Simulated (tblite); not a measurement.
Run report: C2H5BF2Zn (charge +2), geometry relaxation

The run: geometry relaxation of C2H5BF2Zn, charge +2. Method and program: GFN2-xTB geometry optimisation, gas phase (tblite 0.8.0).

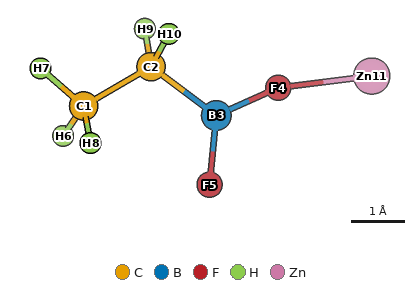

*The starting structure (ball-and-stick view, seen at a tilt; atoms are numbered from 1 in the order of the input). Sticks mark near contacts.*

Bond lengths as drawn: B–C 1.58 Å, B–F 1.31 to 1.32 Å, C–C 1.51 Å, C–H 1.08 to 1.13 Å and F–Zn 1.87 Å.

Key numbers

```json
{"quantity": "outcome", "value": "converged"}
{"quantity": "total energy", "value": "−462.4265 eV"}
{"quantity": "hardware", "value": "1 CPU thread, shared host"}
{"quantity": "peak memory", "value": "0.39 GiB"}
```

The input
```
{"job": {"kind": "relax", "xc": "GFN2-xTB", "basis": "xTB"}, "charge": 2, "multiplicity": 1}
C     -1.139300    -0.370500     0.103000
C      0.046700     0.562800     0.154000
B      1.420400    -0.074700    -0.310300
F      2.532200     0.633700    -0.311800
F      1.477800    -1.306700    -0.766200
H     -1.366600    -0.691100    -0.932900
H     -2.064300     0.135800     0.470800
H     -0.993300    -1.266700     0.711800
H     -0.093200     1.466800    -0.417800
H      0.215000     0.925600     1.209000
Zn     4.296400     1.191100    -0.568300
```

The first line tells a small driver script what to run in tblite; the rest is the geometry in Å.

Command:
```bash
OMP_NUM_THREADS=1 python <driver script> task.json out
```

Output
```
step      E/eV     max force
  0    -461.61716    2.677
  1    -461.80548    1.758
  2    -461.92511    1.514
  3    -462.15404    1.166
  4    -462.22010    0.821
  5    -462.25385    0.471
  6    -462.27771    0.590
  7    -462.31747    0.541
  8    -462.34923    0.574
  9    -462.37244    0.447
 10    -462.38745    0.347
 11    -462.40035    0.373
 12    -462.41142    0.320
 13    -462.41719    0.229
 14    -462.41937    0.121
 15    -462.42025    0.069
 16    -462.42078    0.072
 17    -462.42147    0.074
 18    -462.42220    0.083
 19    -462.42279    0.078
 20    -462.42319    0.056
 21    -462.42358    0.071
 22    -462.42409    0.092
 23    -462.42465    0.078
 24    -462.42504    0.052
 25    -462.42525    0.038
 26    -462.42542    0.045
 27    -462.42557    0.049
 28    -462.42568    0.031
 29    -462.42574    0.019
 30    -462.42577    0.018
 31    -462.42581    0.019
 32    -462.42583    0.017
 33    -462.42585    0.009
 34    -462.41280    0.649
 35    -462.42119    0.283
 36    -462.42371    0.135
 37    -462.42429    0.097
 38    -462.42507    0.062
 39    -462.42542    0.070
 40    -462.42585    0.056
 41    -462.42606    0.038
 42    -462.42618    0.033
 43    -462.42625    0.024
 44    -462.42632    0.024
 45    -462.42636    0.017
 46    -462.42640    0.023
 47    -462.42643    0.022
 48    -462.42647    0.014
 49    -462.42649    0.011
 50    -462.42650    0.011
 51    -462.42651    0.012
 52    -462.42652    0.010
```

Trajectory as extended XYZ (Å, eV, eV/Å), 20 of the 53 frames kept, from step=0 to step=52
```
11
Properties=species:S:1:pos:R:3:forces:R:3 step=0 energy=-461.61716
C    -1.1393   -0.3705    0.1030    1.3660   0.3930  -0.3930
C     0.0467    0.5628    0.1540   -1.2930  -0.5830   1.2470
B     1.4204   -0.0747   -0.3103   -0.6010  -2.4910  -0.7740
F     2.5322    0.6337   -0.3118   -0.6230   0.3090   0.2690
F     1.4778   -1.3067   -0.7662    0.1230   1.6020   0.5860
H    -1.3666   -0.6911   -0.9329   -0.3970   0.3150   0.0250
H    -2.0643    0.1358    0.4708   -0.1360  -0.1180  -0.1240
H    -0.9933   -1.2667    0.7118   -0.1920  -0.0200   0.4320
H    -0.0932    1.4668   -0.4178   -0.1940   0.5360  -0.7320
H     0.2150    0.9256    1.2090    0.0830  -0.3930  -0.2480
Zn    4.2964    1.1911   -0.5683    1.8640   0.4500  -0.2890
11
Properties=species:S:1:pos:R:3:forces:R:3 step=3 energy=-462.15404
C    -1.0897   -0.3862    0.0779   -1.0290  -0.0340   0.5480
C    -0.0284    0.5825    0.2103    0.3720   0.1570  -1.0150
B     1.3666   -0.1360   -0.3250    0.1220   0.3440   0.0650
F     2.4349    0.6512   -0.2803   -0.2450   0.1280   0.1120
F     1.4981   -1.3096   -0.7678   -0.0950  -0.2630  -0.0650
H    -1.4021   -0.6497   -0.9331   -0.0510   0.0020  -0.3450
H    -2.0548    0.1067    0.4541    0.1760  -0.2610  -0.0700
H    -1.0202   -1.2508    0.7559   -0.0990   0.0110   0.0970
H    -0.1024    1.4707   -0.4680   -0.0330  -0.3260   0.1920
H     0.2293    0.8870    1.2175    0.0710   0.0690   0.6100
Zn    4.5005    1.2403   -0.6001    0.8120   0.1710  -0.1280
11
Properties=species:S:1:pos:R:3:forces:R:3 step=5 energy=-462.25385
C    -1.1097   -0.3922    0.0859   -0.2200   0.1140   0.0310
C    -0.0441    0.5916    0.2007    0.1600  -0.4170  -0.0680
B     1.3503   -0.1450   -0.3277    0.2310   0.0960  -0.0190
F     2.3859    0.6655   -0.2626    0.3000   0.1630  -0.0280
F     1.5012   -1.3234   -0.7714   -0.1880   0.1080   0.0820
H    -1.4195   -0.6324   -0.9448    0.0020  -0.0800   0.0020
H    -2.0495    0.0852    0.4456   -0.4440   0.0730   0.1400
H    -1.0359   -1.2447    0.7789   -0.0530  -0.0400  -0.0250
H    -0.1091    1.4603   -0.4819   -0.0820  -0.0710   0.1170
H     0.2364    0.8715    1.2383   -0.1040  -0.0170  -0.1770
Zn    4.6258    1.2694   -0.6195    0.3970   0.0720  -0.0550
11
Properties=species:S:1:pos:R:3:forces:R:3 step=8 energy=-462.34923
C    -1.1660   -0.3859    0.0984    0.2970  -0.0140  -0.1480
C    -0.0429    0.5429    0.1826   -0.4100   0.0640   0.3960
B     1.3757   -0.1286   -0.3311    0.1510   0.1250   0.0230
F     2.3893    0.7033   -0.2517    0.4440  -0.1550  -0.1840
F     1.4755   -1.3211   -0.7625    0.0650   0.2660   0.0770
H    -1.4406   -0.6263   -0.9515   -0.1190  -0.0230   0.2710
H    -2.1201    0.0724    0.4597   -0.2000  -0.0090   0.0330
H    -1.0670   -1.2406    0.7965   -0.2010   0.0760  -0.1120
H    -0.1289    1.4293   -0.4759   -0.0060  -0.1270  -0.0460
H     0.2260    0.8468    1.2269   -0.0770  -0.2100  -0.3160
Zn    4.8307    1.3135   -0.6499    0.0560   0.0070   0.0050
11
Properties=species:S:1:pos:R:3:forces:R:3 step=11 energy=-462.40035
C    -1.1941   -0.3822    0.1022   -0.1700  -0.0200   0.1000
C    -0.0678    0.5220    0.1894    0.0950   0.1380  -0.1700
B     1.4091   -0.0947   -0.3278   -0.0460   0.1490   0.0530
F     2.4442    0.7069   -0.2674    0.1180  -0.1410  -0.0990
F     1.4676   -1.2919   -0.7495    0.1460   0.0770  -0.0060
H    -1.4671   -0.6290   -0.9340   -0.1680  -0.0220  -0.0630
H    -2.1751    0.0593    0.4697    0.1970  -0.1150  -0.0790
H    -1.1088   -1.2340    0.7959   -0.1510  -0.0660   0.0720
H    -0.1425    1.3964   -0.4768   -0.0400   0.0500  -0.1860
H     0.2124    0.8143    1.2065    0.0220  -0.0400   0.3700
Zn    4.9539    1.3388   -0.6666   -0.0020  -0.0110   0.0090
11
Properties=species:S:1:pos:R:3:forces:R:3 step=14 energy=-462.41937
C    -1.2040   -0.3831    0.1059    0.0510  -0.0200  -0.0220
C    -0.0740    0.5274    0.1895    0.1080  -0.0520  -0.0160
B     1.4179   -0.0714   -0.3226    0.0250  -0.0170  -0.0190
F     2.4806    0.6932   -0.2850   -0.0160   0.0710   0.0070
F     1.4808   -1.2695   -0.7444    0.0280  -0.0120  -0.0090
H    -1.4942   -0.6318   -0.9286   -0.0610   0.0170  -0.0300
H    -2.1794    0.0474    0.4669   -0.0090   0.0420   0.0110
H    -1.1392   -1.2375    0.8013   -0.0230  -0.0170   0.0560
H    -0.1515    1.3910   -0.4965   -0.0420   0.0100  -0.0080
H     0.2068    0.7961    1.2250   -0.0600  -0.0010   0.0260
Zn    4.9879    1.3442   -0.6701   -0.0020  -0.0230   0.0030
11
Properties=species:S:1:pos:R:3:forces:R:3 step=16 energy=-462.42078
C    -1.2031   -0.3843    0.1054    0.0320  -0.0100  -0.0130
C    -0.0685    0.5247    0.1879   -0.0320  -0.0240   0.0190
B     1.4195   -0.0711   -0.3235    0.0350  -0.0060  -0.0130
F     2.4800    0.6972   -0.2850   -0.0020   0.0460  -0.0040
F     1.4832   -1.2697   -0.7448    0.0420   0.0010  -0.0080
H    -1.4995   -0.6305   -0.9304   -0.0250   0.0190   0.0330
H    -2.1797    0.0485    0.4671    0.0360   0.0290  -0.0010
H    -1.1424   -1.2384    0.8054   -0.0160   0.0290  -0.0010
H    -0.1545    1.3908   -0.4981   -0.0110  -0.0430   0.0350
H     0.2032    0.7948    1.2281   -0.0480  -0.0160  -0.0510
Zn    4.9935    1.3440   -0.6707   -0.0110  -0.0240   0.0040
11
Properties=species:S:1:pos:R:3:forces:R:3 step=19 energy=-462.42279
C    -1.1996   -0.3875    0.1039   -0.0750  -0.0020   0.0220
C    -0.0639    0.5179    0.1863   -0.0560   0.0000  -0.0150
B     1.4282   -0.0690   -0.3258   -0.0120   0.0190   0.0100
F     2.4835    0.7079   -0.2879   -0.0170   0.0060  -0.0070
F     1.4955   -1.2676   -0.7466    0.0600   0.0170  -0.0070
H    -1.5109   -0.6276   -0.9282    0.0150  -0.0160   0.0020
H    -2.1719    0.0557    0.4671    0.0320   0.0270   0.0080
H    -1.1497   -1.2367    0.8100    0.0050  -0.0030  -0.0170
H    -0.1600    1.3847   -0.4954    0.0240  -0.0180  -0.0020
H     0.1908    0.7911    1.2272    0.0270  -0.0130   0.0040
Zn    4.9898    1.3372   -0.6693   -0.0030  -0.0180   0.0020
11
Properties=species:S:1:pos:R:3:forces:R:3 step=22 energy=-462.42409
C    -1.2043   -0.3900    0.1045    0.0280   0.0030  -0.0130
C    -0.0680    0.5133    0.1853    0.0480  -0.0070   0.0100
B     1.4315   -0.0657   -0.3261   -0.0220  -0.0030   0.0000
F     2.4833    0.7161   -0.2909   -0.0290   0.0290   0.0120
F     1.5129   -1.2629   -0.7485    0.0190   0.0160   0.0050
H    -1.5166   -0.6286   -0.9264   -0.0040  -0.0320  -0.0200
H    -2.1648    0.0659    0.4694   -0.0740   0.0410   0.0360
H    -1.1540   -1.2370    0.8106   -0.0090  -0.0380   0.0020
H    -0.1603    1.3791   -0.4953    0.0060   0.0210  -0.0370
H     0.1868    0.7863    1.2264    0.0320  -0.0150   0.0050
Zn    4.9852    1.3294   -0.6677    0.0050  -0.0140   0.0000
11
Properties=species:S:1:pos:R:3:forces:R:3 step=25 energy=-462.42525
C    -1.2101   -0.3917    0.1050    0.0200   0.0150   0.0010
C    -0.0688    0.5073    0.1838    0.0130   0.0070  -0.0010
B     1.4324   -0.0623   -0.3265    0.0100   0.0080  -0.0080
F     2.4764    0.7301   -0.2908   -0.0090   0.0270   0.0140
F     1.5320   -1.2576   -0.7499   -0.0150  -0.0010   0.0080
H    -1.5230   -0.6327   -0.9264   -0.0100  -0.0110   0.0290
H    -2.1660    0.0789    0.4755    0.0020  -0.0270  -0.0050
H    -1.1605   -1.2404    0.8115   -0.0290   0.0070  -0.0230
H    -0.1597    1.3737   -0.4988    0.0030  -0.0040  -0.0060
H     0.1877    0.7786    1.2257    0.0230  -0.0090  -0.0100
Zn    4.9913    1.3220   -0.6676   -0.0080  -0.0120   0.0010
11
Properties=species:S:1:pos:R:3:forces:R:3 step=27 energy=-462.42557
C    -1.2093   -0.3908    0.1050   -0.0260  -0.0010   0.0100
C    -0.0669    0.5067    0.1833   -0.0210   0.0030  -0.0150
B     1.4332   -0.0609   -0.3272    0.0090   0.0140  -0.0030
F     2.4745    0.7350   -0.2897    0.0020   0.0120   0.0060
F     1.5345   -1.2563   -0.7493   -0.0060  -0.0010   0.0050
H    -1.5249   -0.6349   -0.9244   -0.0020   0.0070   0.0120
H    -2.1667    0.0798    0.4766    0.0350  -0.0310  -0.0140
H    -1.1640   -1.2411    0.8097   -0.0110   0.0130  -0.0060
H    -0.1592    1.3728   -0.5003    0.0070  -0.0070   0.0060
H     0.1902    0.7764    1.2249    0.0220   0.0010  -0.0020
Zn    4.9904    1.3192   -0.6673   -0.0080  -0.0100   0.0020
11
Properties=species:S:1:pos:R:3:forces:R:3 step=30 energy=-462.42577
C    -1.2097   -0.3908    0.1053    0.0040  -0.0100  -0.0050
C    -0.0671    0.5062    0.1824    0.0000  -0.0040   0.0010
B     1.4343   -0.0588   -0.3280   -0.0030   0.0050   0.0010
F     2.4736    0.7397   -0.2890    0.0020   0.0020   0.0010
F     1.5376   -1.2547   -0.7486   -0.0010   0.0070   0.0040
H    -1.5267   -0.6360   -0.9227   -0.0030   0.0090  -0.0150
H    -2.1645    0.0797    0.4769   -0.0100  -0.0020   0.0030
H    -1.1671   -1.2412    0.8086    0.0050  -0.0050   0.0170
H    -0.1583    1.3719   -0.5011   -0.0020   0.0030   0.0010
H     0.1935    0.7749    1.2239    0.0090   0.0010  -0.0080
Zn    4.9863    1.3151   -0.6664   -0.0020  -0.0070   0.0010
11
Properties=species:S:1:pos:R:3:forces:R:3 step=33 energy=-462.42585
C    -1.2099   -0.3920    0.1051    0.0070   0.0040   0.0000
C    -0.0674    0.5055    0.1818    0.0040   0.0010   0.0000
B     1.4344   -0.0573   -0.3282   -0.0030   0.0000   0.0010
F     2.4734    0.7417   -0.2885   -0.0010   0.0000  -0.0010
F     1.5383   -1.2534   -0.7478    0.0040   0.0020   0.0010
H    -1.5276   -0.6350   -0.9238    0.0020   0.0020   0.0030
H    -2.1646    0.0787    0.4770   -0.0090  -0.0030   0.0000
H    -1.1674   -1.2415    0.8103    0.0060   0.0010  -0.0020
H    -0.1584    1.3718   -0.5011   -0.0090   0.0010  -0.0010
H     0.1961    0.7747    1.2225   -0.0020  -0.0020  -0.0030
Zn    4.9848    1.3127   -0.6659    0.0010  -0.0050   0.0010
11
Properties=species:S:1:pos:R:3:forces:R:3 step=36 energy=-462.42371
C    -1.2171   -0.3843    0.1146    0.0970  -0.0400  -0.0070
C    -0.0665    0.5028    0.1946   -0.0280   0.0000  -0.0010
B     1.4344   -0.0585   -0.3249   -0.0180   0.0110  -0.0140
F     2.4698    0.7461   -0.3023   -0.0260  -0.0040  -0.0100
F     1.5393   -1.2541   -0.7461    0.0040  -0.0070   0.0030
H    -1.4873   -0.6679   -0.9318    0.0100  -0.0550   0.0290
H    -2.2011    0.1514    0.2466    0.0250   0.0010   0.0620
H    -1.2061   -1.2140    0.8340   -0.0710   0.0620  -0.0960
H    -0.1817    1.4188   -0.4094    0.0250   0.0050   0.0260
H     0.2436    0.6848    1.2451   -0.0220   0.0320   0.0040
Zn    4.9852    1.3124   -0.6652    0.0040  -0.0050   0.0030
11
Properties=species:S:1:pos:R:3:forces:R:3 step=38 energy=-462.42507
C    -1.2139   -0.3842    0.1130    0.0060  -0.0180  -0.0590
C    -0.0675    0.5034    0.1954    0.0470   0.0130   0.0060
B     1.4329   -0.0584   -0.3261   -0.0080   0.0050  -0.0050
F     2.4680    0.7460   -0.3031   -0.0160   0.0090  -0.0100
F     1.5396   -1.2541   -0.7457   -0.0040  -0.0110   0.0000
H    -1.4865   -0.6722   -0.9297    0.0070  -0.0370  -0.0220
H    -2.1966    0.1500    0.2508   -0.0080   0.0320   0.0450
H    -1.2109   -1.2112    0.8283   -0.0260  -0.0490   0.0210
H    -0.1800    1.4190   -0.4074    0.0130   0.0340  -0.0060
H     0.2418    0.6872    1.2449   -0.0130   0.0270   0.0270
Zn    4.9855    1.3120   -0.6650    0.0020  -0.0050   0.0030
11
Properties=species:S:1:pos:R:3:forces:R:3 step=41 energy=-462.42606
C    -1.2111   -0.3858    0.1077   -0.0290  -0.0060   0.0160
C    -0.0650    0.5047    0.1964   -0.0220  -0.0060   0.0040
B     1.4310   -0.0582   -0.3279    0.0080  -0.0070  -0.0010
F     2.4652    0.7472   -0.3049    0.0060   0.0120  -0.0120
F     1.5392   -1.2549   -0.7452   -0.0080   0.0060   0.0030
H    -1.4850   -0.6798   -0.9315    0.0100   0.0040  -0.0360
H    -2.1921    0.1519    0.2592    0.0220   0.0150   0.0080
H    -1.2176   -1.2131    0.8247    0.0180  -0.0200   0.0140
H    -0.1767    1.4223   -0.4061    0.0140  -0.0030  -0.0030
H     0.2386    0.6922    1.2475   -0.0150   0.0090   0.0040
Zn    4.9859    1.3110   -0.6646   -0.0040  -0.0060   0.0020
11
Properties=species:S:1:pos:R:3:forces:R:3 step=44 energy=-462.42632
C    -1.2124   -0.3875    0.1071    0.0160  -0.0060  -0.0060
C    -0.0665    0.5044    0.1972   -0.0030  -0.0040   0.0030
B     1.4312   -0.0580   -0.3281   -0.0040   0.0070   0.0070
F     2.4649    0.7486   -0.3068   -0.0050   0.0000  -0.0090
F     1.5383   -1.2548   -0.7449   -0.0020   0.0040   0.0020
H    -1.4834   -0.6808   -0.9346    0.0060   0.0140   0.0180
H    -2.1894    0.1543    0.2622    0.0010   0.0040   0.0020
H    -1.2173   -1.2155    0.8251    0.0080   0.0060  -0.0130
H    -0.1745    1.4224   -0.4062    0.0000  -0.0180  -0.0010
H     0.2360    0.6943    1.2484   -0.0160  -0.0010  -0.0040
Zn    4.9856    1.3101   -0.6642   -0.0030  -0.0050   0.0010
11
Properties=species:S:1:pos:R:3:forces:R:3 step=47 energy=-462.42643
C    -1.2116   -0.3885    0.1064    0.0000   0.0110   0.0040
C    -0.0671    0.5038    0.1980    0.0220   0.0020  -0.0020
B     1.4308   -0.0573   -0.3274   -0.0030  -0.0010   0.0020
F     2.4641    0.7495   -0.3090   -0.0020   0.0040  -0.0020
F     1.5375   -1.2541   -0.7444   -0.0010   0.0010   0.0030
H    -1.4820   -0.6797   -0.9347   -0.0050   0.0030  -0.0070
H    -2.1873    0.1557    0.2641    0.0000  -0.0080   0.0010
H    -1.2161   -1.2163    0.8237    0.0010  -0.0090  -0.0010
H    -0.1735    1.4204   -0.4066   -0.0070   0.0010  -0.0120
H     0.2326    0.6954    1.2489   -0.0040   0.0000   0.0150
Zn    4.9850    1.3088   -0.6638   -0.0020  -0.0050   0.0000
11
Properties=species:S:1:pos:R:3:forces:R:3 step=49 energy=-462.42649
C    -1.2108   -0.3883    0.1063   -0.0040   0.0030   0.0040
C    -0.0660    0.5035    0.1983   -0.0020   0.0060   0.0020
B     1.4304   -0.0569   -0.3268    0.0060  -0.0020  -0.0020
F     2.4636    0.7502   -0.3104    0.0030   0.0050   0.0010
F     1.5371   -1.2537   -0.7439    0.0020  -0.0030   0.0030
H    -1.4815   -0.6786   -0.9348   -0.0050   0.0030  -0.0090
H    -2.1864    0.1558    0.2652    0.0000  -0.0100   0.0030
H    -1.2153   -1.2172    0.8227    0.0000  -0.0040   0.0000
H    -0.1735    1.4192   -0.4078   -0.0020   0.0050  -0.0080
H     0.2304    0.6960    1.2501    0.0030   0.0020   0.0080
Zn    4.9845    1.3078   -0.6636   -0.0030  -0.0050   0.0000
11
Properties=species:S:1:pos:R:3:forces:R:3 step=52 energy=-462.42652
C    -1.2105   -0.3882    0.1064    0.0030  -0.0050  -0.0070
C    -0.0657    0.5041    0.1987   -0.0080   0.0010   0.0010
B     1.4309   -0.0568   -0.3266    0.0000   0.0030   0.0010
F     2.4636    0.7510   -0.3111    0.0010  -0.0020   0.0000
F     1.5372   -1.2538   -0.7433    0.0040   0.0010   0.0040
H    -1.4819   -0.6774   -0.9355    0.0010   0.0060   0.0050
H    -2.1863    0.1547    0.2660   -0.0060  -0.0050   0.0060
H    -1.2147   -1.2180    0.8220    0.0010   0.0030  -0.0040
H    -0.1737    1.4189   -0.4092    0.0020  -0.0010   0.0050
H     0.2297    0.6965    1.2513    0.0020   0.0040  -0.0090
Zn    4.9839    1.3066   -0.6636   -0.0010  -0.0040  -0.0010
```

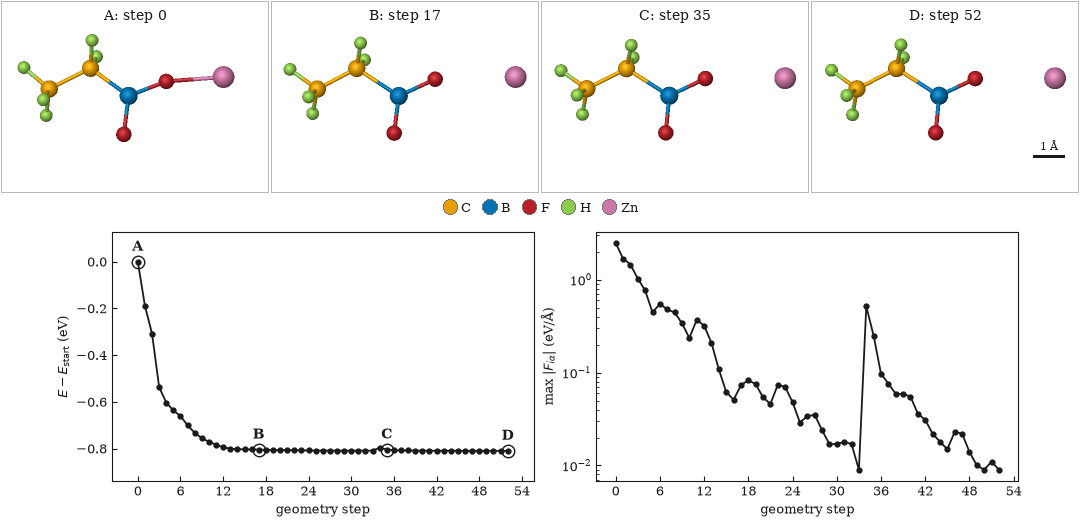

*Frames of the relaxation (ball-and-stick view, seen at a tilt) above the curves, on which the letters mark them (steps are counted from 0).*

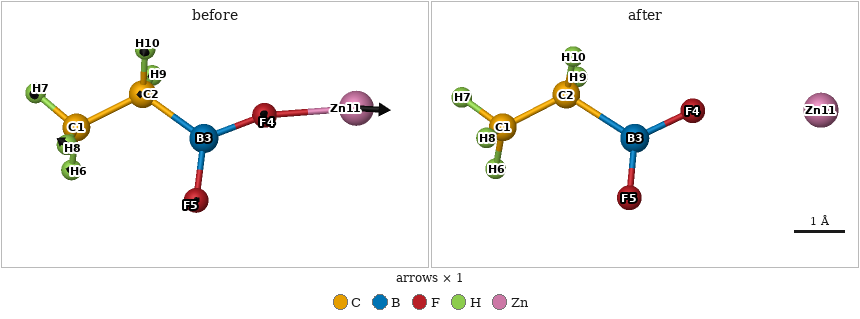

*Before (left) and after (right) the relaxation, at one scale (ball-and-stick view, seen at a tilt). The black arrows give the displacements, at true length.*

The energy falls by 0.809 eV in 52 geometry steps. Largest force component: 2.5 eV/Å at the start, 0.009 eV/Å at the end. Zn11 moves most after the best rigid fit: 0.70 Å. By element the largest moves are Zn 0.70 Å, H 0.26 Å, F 0.14 Å, C 0.14 Å, B 0.03 Å. Distances before and after: F4–Zn11 1.868 → 2.605 Å, C2–B3 1.584 → 1.682 Å, C1–C2 1.510 → 1.454 Å, B3–F5 1.315 → 1.272 Å. Bonds break: F4–Zn11 (1.87 → 2.60 Å). Among the angles that change: H6–C1–H7 105.6° → 92.7°, H9–C2–H10 104.2° → 113.9°, B3–C2–H10 105.9° → 96.7°. (Atoms are counted from 1 in the order of the input.)

Timing: the GFN2-xTB geometry optimisation behind this (11 atoms in its input) took 0.13 s of wall time on one thread of Arm Neoverse V2. The machine was shared with other jobs, which can slow a run.
